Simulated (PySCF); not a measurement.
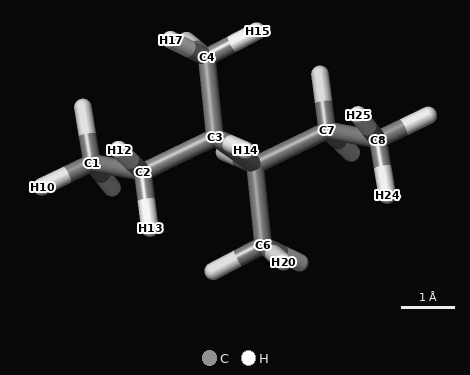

Fig. 1: The structure (stick view, seen at a tilt; atoms are numbered from 1 in the order of the input).

# Run report: C₈H₁₈, NMR shielding calculation

C₈H₁₈, computed with GIAO PBE0/pcSseg-1 NMR shielding, non-relativistic, gas phase (PySCF 2.14.0).

The geometry comes from this level: GFN2-xTB. Figures and captions count atoms from 1; the log counts them from 0 in places.

**Input file**
```
{"job": {"xc": "PBE0", "basis": "pcSseg-1", "kind": "nmr", "pop": false}, "charge": 0, "multiplicity": 1}
C      2.436988    -1.233948    -0.372625
C      1.920526     0.200546    -0.390881
C      0.568529     0.417296     0.310703
C      0.706381     0.149775     1.811106
C     -0.569751    -0.415179    -0.309821
C     -0.707746    -0.146826    -1.810093
C     -1.921668    -0.199203     0.392087
C     -2.439722     1.234657     0.373438
H      2.537331    -1.599342     0.645746
H      3.416358    -1.278184    -0.845024
H      1.771958    -1.900013    -0.916087
H      2.657050     0.840294     0.103075
H      1.849118     0.539687    -1.425445
H      0.323333     1.476898     0.176748
H     -0.128122     0.572557     2.363645
H      0.743449    -0.917960     2.013366
H      1.619969     0.603006     2.190659
H     -0.323932    -1.474745    -0.176143
H      0.127029    -0.568967    -2.362693
H     -0.745005     0.921029    -2.011947
H     -1.621143    -0.600289    -2.189838
H     -2.657667    -0.839961    -0.101174
H     -1.849597    -0.537960     1.426668
H     -2.542542     1.598939    -0.645048
H     -1.774249     1.902029     0.914583
H     -3.417921     1.278476     0.848271
```

The first line tells a small driver script what to run in PySCF; the rest is the geometry in Å.

Hardware: 1 CPU thread, shared host.

Launch command:
```bash
OMP_NUM_THREADS=1 python <driver script> task.json out
```

**What the program printed**
```
coarse grid: 19848 points
cycle   1  E = -315.1299904546  dE =  5.214e-01  |g| = 5.205e-01  |ddm| = 4.194e+00
cycle   2  E = -315.1109626705  dE =  1.903e-02  |g| = 5.987e-01  |ddm| = 1.043e+00
cycle   3  E = -315.2054446106  dE = -9.448e-02  |g| = 4.106e-02  |ddm| = 5.879e-01
cycle   4  E = -315.2057108361  dE = -2.662e-04  |g| = 2.267e-02  |ddm| = 6.483e-02
cycle   5  E = -315.2058297038  dE = -1.189e-04  |g| = 4.588e-03  |ddm| = 2.438e-02
cycle   6  E = -315.2058346223  dE = -4.919e-06  |g| = 4.955e-04  |ddm| = 4.282e-03
final grid: 186360 points
cycle   7  E = -315.2612143280  dE = -1.414e-04  |g| = 1.223e-02  |ddm| = 5.962e-02
cycle   8  E = -315.2612026593  dE =  1.167e-05  |g| = 1.397e-02  |ddm| = 2.346e-02
cycle   9  E = -315.2612532313  dE = -5.057e-05  |g| = 8.721e-04  |ddm| = 1.298e-02
cycle  10  E = -315.2612533829  dE = -1.515e-07  |g| = 3.744e-04  |ddm| = 1.494e-03
cycle  11  E = -315.2612534150  dE = -3.216e-08  |g| = 7.925e-05  |ddm| = 3.693e-04
cycle  12  E = -315.2612534165  dE = -1.462e-09  |g| = 1.001e-05  |ddm| = 7.643e-05
cycle  13  E = -315.2612534165  dE = -2.160e-11  |g| = 3.114e-06  |ddm| = 1.071e-05
```

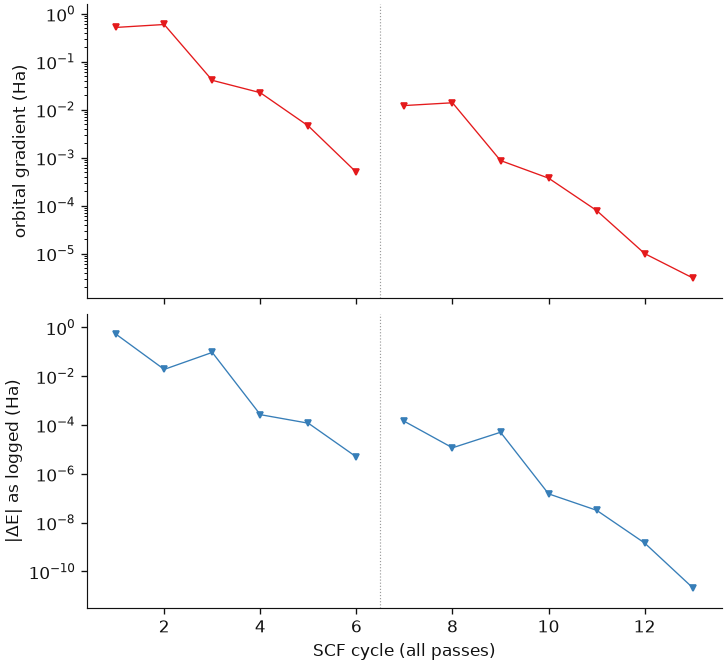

Fig. 2: Convergence of the self-consistent field: orbital gradient and size of the energy change against the SCF cycle. The dotted line marks the change from a coarse to the final integration grid. The first 6 cycles use a coarse grid, the final grid takes over at cycle 7, and the field converges after 13 cycles in all.

```
converged SCF energy = -315.2612534165

GIAO shielding tensors (ppm)
atom      isotropic    diamagn.    paramagn.     s11        s22        s33       span
  0 C      179.374     248.053     -68.679    173.801    177.688    186.634     12.833
  1 C      156.753     247.962     -91.210    144.837    153.889    171.532     26.695
  2 C      150.916     248.644     -97.728    141.656    147.942    163.148     21.492
  3 C      167.338     249.181     -81.843    149.492    165.745    186.778     37.286
  4 C      150.909     248.645     -97.736    141.650    147.968    163.110     21.460
  5 C      167.341     249.183     -81.842    149.513    165.732    186.778     37.265
  6 C      156.782     247.956     -91.174    144.898    153.897    171.552     26.654
  7 C      179.384     248.048     -68.665    173.806    177.687    186.659     12.853
  8 H       30.862      30.938      -0.077     25.447     30.610     36.527     11.081
  9 H       30.887      28.225       2.663     26.066     27.534     39.062     12.995
 10 H       30.886      31.842      -0.956     25.383     31.320     35.955     10.573
 11 H       30.449      32.243      -1.793     25.375     29.141     36.832     11.457
 12 H       29.969      33.078      -3.109     25.419     29.563     34.925      9.506
 13 H       30.313      35.594      -5.281     26.744     29.710     34.485      7.741
 14 H       30.399      32.318      -1.919     24.733     30.359     36.105     11.372
 15 H       30.831      32.776      -1.945     27.550     28.940     36.004      8.455
 16 H       31.037      31.672      -0.635     26.336     28.592     38.183     11.847
 17 H       30.312      35.595      -5.283     26.735     29.714     34.486      7.751
 18 H       30.399      32.321      -1.922     24.733     30.361     36.103     11.370
 19 H       30.831      32.776      -1.944     27.550     28.939     36.005      8.454
 20 H       31.036      31.672      -0.637     26.337     28.588     38.183     11.846
 21 H       30.451      32.241      -1.790     25.376     29.143     36.834     11.458
 22 H       29.972      33.081      -3.109     25.418     29.571     34.927      9.509
 23 H       30.862      30.929      -0.067     25.449     30.604     36.534     11.086
 24 H       30.889      31.844      -0.955     25.386     31.326     35.956     10.570
 25 H       30.888      28.221       2.667     26.068     27.534     39.062     12.995
```

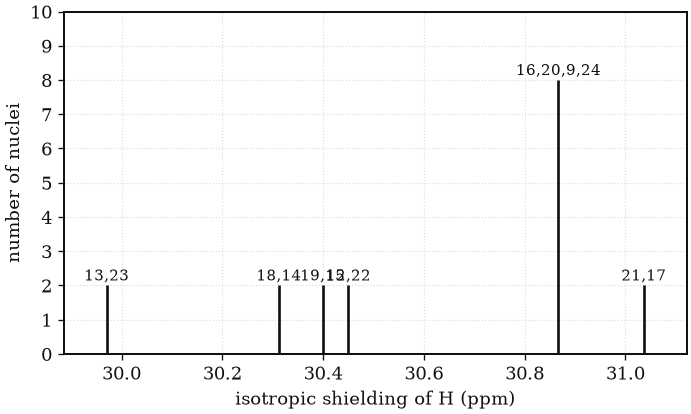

Fig. 3: Isotropic shieldings of the hydrogen nuclei in this fixed geometry, labelled by atom number; shielding grows to the right, so chemical shift grows to the left. The least shielded is H13 (30.0 ppm), the most shielded H17 (31.0 ppm).

**Key numbers**

| quantity | value |
| --- | --- |
| outcome | converged |
| total energy | −315.261253 hartree |
| HOMO | −8.35 eV |
| LUMO | 1.36 eV |
| dipole moment | 0.00 D |
| isotropic shielding, C | 150.9 to 179.4 ppm |
| isotropic shielding, H | 30.0 to 31.0 ppm |
| wall time | 36 s |
| peak memory | 1.3 GiB |

Hardware: one thread of AMD EPYC 7B13. The machine was shared with other jobs.
